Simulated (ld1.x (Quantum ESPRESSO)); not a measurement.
## Bi: pseudopotential generation

Bismuth (Bi, Z = 83), core [Xe] 4f14 5d10, reference valence 6s2 6p0 (an ion of charge +3), valence charge 5. Level asked for: PAW potential, revPBE, scalar-relativistic, made with ld1.x (Quantum ESPRESSO) 7.5.

**Outcome**

- outcome: ended with an error
- hardware: 1 CPU thread, shared host

**Diagnosis**

The generator stopped with the message “new_paw_hamiltonian: negative rho”. In words: the spherical valence density built from the smooth waves and the augmentation charge turned negative at some radius.

**Input**
```
 &input
   title='Bi', zed=83., rel=1, dft='REVPBE', iswitch=3,
   config='[Xe] 4f14 5d10 6s2 6p0',
   nld=2, rlderiv=2.45, eminld=-5.0, emaxld=5.0, deld=0.02
 /
 &inputp
   pseudotype=3, lpaw=.true., tm=.true., lloc=-1, rcloc=2.15,
   nlcc=.true., new_core_ps=.true., rcore=1.60,
   which_augfun='PSQ', rmatch_augfun_nc=.true.,
   file_pseudopw='Bi.UPF', file_wfcaegen='ae.wfc', file_wfcncgen='nc.wfc', file_beta='beta', file_chi='chi', file_wfcusgen='us.wfc'
 /
4
6S  1  0   2.00   0.00  1.25  1.75  0.0
6S  1  0   0.00  -0.35  1.25  1.75  0.0
6P  2  1   0.00   0.00  1.80  2.25  0.0
6P  2  1   0.00   1.10  1.80  2.25  0.0
 &test
   configts(1)='6s2 6p0'
 /
```

Command:
```bash
ld1.x < Bi.in > Bi.out
```

**Log**
```
     Program LD1 v.7.5
     --------------------------- All-electron run ----------------------------

     Bi
     scalar relativistic calculation

     atomic number is 83.00
     dft =REVPBE   lsd =0 sic =0 latt =0  beta=0.20 tr2=1.0E-14
     Exchange-correlation= REVPBE
                           (   1   4   4   4   0   0   0)
     mesh =1283 r(mesh) = 100.09897 a.u. xmin = -7.00 dx = 0.01250
     1 Ry =  13.60569312 eV, c = 137.03599908

     n l     nl                  e(Ry)          e(Ha)          e(eV)
     1 0     1S 1( 2.00)     -6667.7372     -3333.8686    -90719.1864
     2 0     2S 1( 2.00)     -1199.6918      -599.8459    -16322.6380
     2 1     2P 1( 6.00)     -1026.2093      -513.1047    -13962.2890
     3 0     3S 1( 2.00)      -291.1596      -145.5798     -3961.4283
     3 1     3P 1( 6.00)      -241.6118      -120.8059     -3287.2958
     4 0     4S 1( 2.00)       -68.4233       -34.2117      -930.9468
     4 1     4P 1( 6.00)       -52.1942       -26.0971      -710.1385
     3 2     3D 1(10.00)      -191.9444       -95.9722     -2611.5365
     5 0     5S 1( 2.00)       -13.6486        -6.8243      -185.6988
     5 1     5P 1( 6.00)        -9.0969        -4.5484      -123.7695
     4 2     4D 1(10.00)       -33.6701       -16.8350      -458.1047
     4 3     4F 1(14.00)       -13.2738        -6.6369      -180.5995
     5 2     5D 1(10.00)        -4.0255        -2.0128       -54.7700
     6 0     6S 1( 2.00)        -2.9299        -1.4649       -39.8628
     6 1     6P 1( 0.00)        -2.0187        -1.0094       -27.4660

     final scf error:  1.1E-15 reached in  23 iterations

     Etot =  -43059.004186 Ry,  -21529.502093 Ha, -585847.597131 eV

     Ekin =   48863.067197 Ry,   24431.533598 Ha,  664815.897328 eV
     Encl = -107491.139406 Ry,  -53745.569703 Ha,-1462491.456201 eV
     Eh   =   16357.520620 Ry,    8178.760310 Ha,  222555.405811 eV
     Exc  =    -788.452596 Ry,    -394.226298 Ha,  -10727.444069 eV

     normalization and overlap integrals

     s(1S/1S) =  1.000000  <r> =   0.0158  <r2> =    0.0003  r(max) =   0.0096
     s(2S/2S) =  1.000000  <r> =   0.0665  <r2> =    0.0052  r(max) =   0.0561
     s(2P/2P) =  1.000000  <r> =   0.0605  <r2> =    0.0045  r(max) =   0.0471
     s(3S/3S) =  1.000000  <r> =   0.1715  <r2> =    0.0337  r(max) =   0.1582
     s(3P/3P) =  1.000000  <r> =   0.1737  <r2> =    0.0350  r(max) =   0.1582
     s(4S/4S) =  1.000000  <r> =   0.3770  <r2> =    0.1603  r(max) =   0.3565
     s(4P/4P) =  1.000000  <r> =   0.4025  <r2> =    0.1840  r(max) =   0.3748
     s(3D/3D) =  1.000000  <r> =   0.1575  <r2> =    0.0290  r(max) =   0.1295
     s(5S/5S) =  1.000000  <r> =   0.8309  <r2> =    0.7730  r(max) =   0.7739
     s(5P/5P) =  1.000000  <r> =   0.9477  <r2> =    1.0114  r(max) =   0.8553
     s(4D/4D) =  1.000000  <r> =   0.4224  <r2> =    0.2058  r(max) =   0.3795
     s(4F/4F) =  1.000000  <r> =   0.4409  <r2> =    0.2321  r(max) =   0.3434
     s(5D/5D) =  1.000000  <r> =   1.2177  <r2> =    1.7058  r(max) =   1.0316
     s(6S/6S) =  1.000000  <r> =   2.0127  <r2> =    4.5282  r(max) =   1.8106
     s(6P/6P) =  1.000000  <r> =   2.4897  <r2> =    6.9423  r(max) =   2.2115

     ------------------------ End of All-electron run ------------------------

     --------------------- Generating PAW atomic setup --------------------

      Generating local potential from pseudized AE potential:
      Matching radius rcloc =   2.1500

      Local pseudo, rcloc= 2.130 Estimated cut-off energy=     5.11 Ry

      Computing core charge for nlcc:

       r > 1.62 : true rho core
      Core charge pseudized with two Bessel functions
      Integrated core pseudo-charge :  20.21
      Wfc-us  6S rcutus= 1.744  Estimated cut-off energy=    14.30 Ry
      Wfc-us  6S rcutus= 1.744  Estimated cut-off energy=    17.87 Ry
      Wfc-us  6P rcutus= 2.239  Estimated cut-off energy=    14.99 Ry
      Wfc-us  6P rcutus= 2.239  Estimated cut-off energy=    22.11 Ry

     Required augmentation: PSQ   radius:    2.250000

     Q pseudized with Bessel functions
     Expected ecutrho=     119.4565 due to l1=  0   l2=  1

 %%%%%%%%%%%%%%%%%%%%%%%%%%%%%%%%%%%%%%%%%%%%%%%%%%%%%%%%%%%%%%%%%%%%%%%%%%%%%%
     Error in routine new_paw_hamiltonian (1):
     negative rho
 %%%%%%%%%%%%%%%%%%%%%%%%%%%%%%%%%%%%%%%%%%%%%%%%%%%%%%%%%%%%%%%%%%%%%%%%%%%%%%

     stopping ...
```

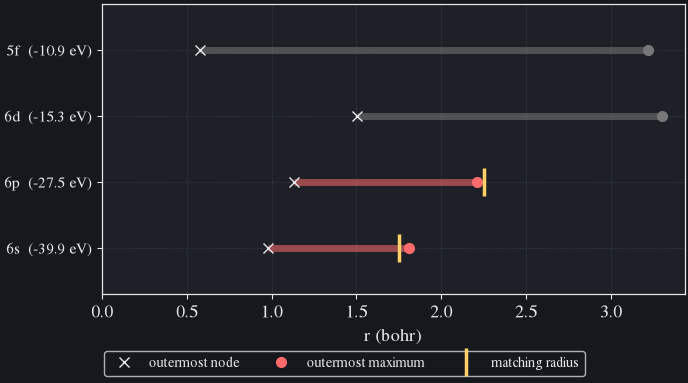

*Outer shells of the all-electron reference atom: each bar runs from the outermost node (or the nucleus) to the outermost maximum of u(r); the tick is the radius chosen for the pseudo-wave. Shells without a tick have no pseudo-wave of their own. Levels, nodes and maxima are from ld1.x, scalar-relativistic.*

- Radii against the shells: 6s: 1.75 bohr, between node and maximum; 6p: 2.25 bohr, outside the maximum.

Timing: the calculation behind this lasted 0.17 s of wall time on one thread (processor not recorded).
